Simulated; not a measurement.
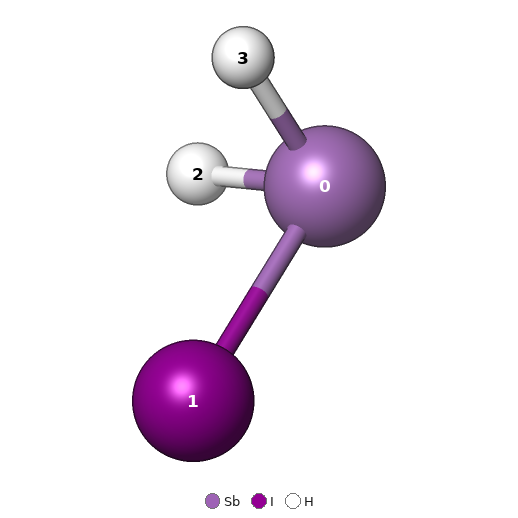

The structure as it stands in the input. Atoms are numbered from 0, in the order of the input.

Input file:

```yaml
crystal:
  periodic: [false, false, false]
  atoms:
    - {symbol: Sb, position_ang: [-0.523745, 0.181194, 0.641677]}
    - {symbol: I, position_ang: [2.168645, 0.272026, 0.234335]}
    - {symbol: H, position_ang: [-0.897711, 0.874418, -0.877107]}
    - {symbol: H, position_ang: [-0.691590, -1.387936, -0.019206]}
basis:
  gaussian: {orbitals: def2-SVP}
magnetization: {spin_polarized: true, initial_magnetization: 0}
hamiltonian: {xc: {name: PBE}}
correlation: {method: rpa}
md: {timestep: 1 fs, n_steps: 30, ensemble: nvt_nose_hoover, temperature: 700, initial_velocities: maxwell_boltzmann, seed: 681}
```

It was started with:

```sh
dft run in.yaml --threads 2 --pin off --events-out ev --progress --plain --max-ram 4352MiB
```

What the program printed:

```
Error: forces are implemented only for Hartree–Fock and Kohn–Sham states of molecules, for MP2, coupled cluster and FCI on these and for active spaces without a correction or with SC-NEVPT2: ask for no forces
```

The program refused the input.

Run time: the calculation behind this (4 atoms in its input) lasted 0.05 s of wall time on 2 threads of Arm Neoverse V1. The host was shared, and the program was a development build.
